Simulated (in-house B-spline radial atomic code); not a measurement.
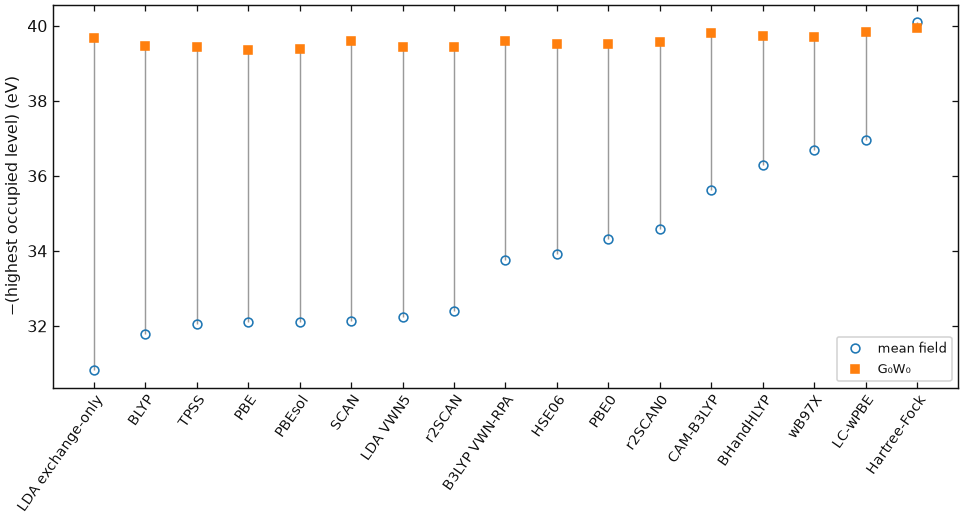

Binding energy of the highest level (5f↑) of Cm³⁺ ([Rn] 5f⁷) on 17 mean-field starts and after G₀W₀. All-electron spherical atom, scalar X2C, no spin-orbit coupling, Breit or QED terms; computed with a B-spline radial code.

### Describe the starting-point dependence.

The mean-field values spread from 30.82 eV (LDA exchange-only) to 40.10 eV (Hartree-Fock); after G₀W₀ they lie between 39.37 eV (PBE) and 39.95 eV (Hartree-Fock), so the spread shrinks from 9.28 to 0.58 eV.

| Start | Mean field (eV) | G₀W₀ (eV) | RPA correlation (hartree) |
| --- | --- | --- | --- |
| LDA exchange-only | 30.82 | 39.68 | −8.757 |
| BLYP | 31.80 | 39.47 | −8.753 |
| TPSS | 32.05 | 39.43 | −8.730 |
| PBE | 32.10 | 39.37 | −8.751 |
| PBEsol | 32.11 | 39.38 | −8.753 |
| SCAN | 32.13 | 39.60 | −8.682 |
| LDA VWN5 | 32.25 | 39.43 | −8.757 |
| r2SCAN | 32.39 | 39.43 | −8.655 |
| B3LYP VWN-RPA | 33.77 | 39.60 | −8.636 |
| HSE06 | 33.91 | 39.52 | −8.617 |
| PBE0 | 34.33 | 39.52 | −8.606 |
| r2SCAN0 | 34.57 | 39.56 | −8.541 |
| CAM-B3LYP | 35.62 | 39.82 | −8.579 |
| BHandHLYP | 36.30 | 39.74 | −8.472 |
| wB97X | 36.70 | 39.72 | −8.553 |
| LC-wPBE | 36.96 | 39.83 | −8.587 |
| Hartree-Fock | 40.10 | 39.95 | −8.223 |

Limits of the model: relativistic terms absent here (spin-orbit coupling, Breit, QED) can be large for so heavy or highly charged an atom or ion.

Run times: 14 timed runs behind this needed 14 to 20 s of wall time each (median 18 s), on one thread (processor not recorded).
